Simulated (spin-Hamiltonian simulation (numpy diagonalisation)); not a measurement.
# Muon spin polarisation beside ¹⁹F nuclei

Without an applied field, a muon's spin precesses in the fields of nearby nuclear moments. The curve is computed for a muon at rest with two ¹⁹F nuclei 1.20 Å away that it sees at an angle of 174°, averaged over a powder.

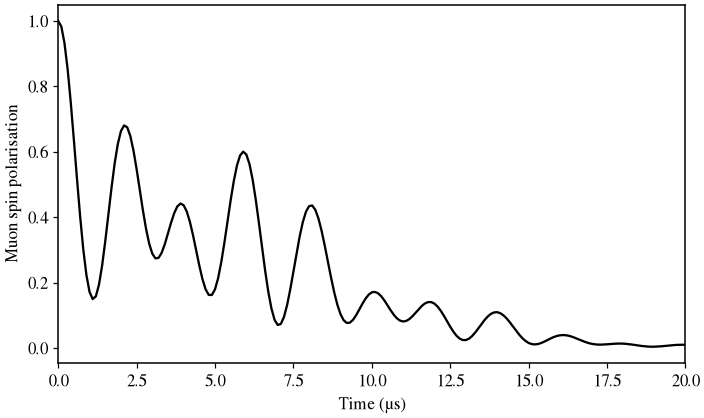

The polarisation first falls to 0.15 at 1.1 µs. Several frequencies overlap in the signal; the strongest parts are near 0.50 and 0.36 MHz. They scale with the dipolar frequency (μ₀/4π) h γ_μ γ_n / r³, 0.209 MHz for the ¹⁹F nuclei, and so with 1/r³: the signal measures the distance to them. For this arrangement of nuclei a share of 0.49 doesn't oscillate. The whole curve is multiplied by a slow Gaussian damping (0.15 µs⁻¹) that stands for all other nuclei, so it tends to zero at long times.
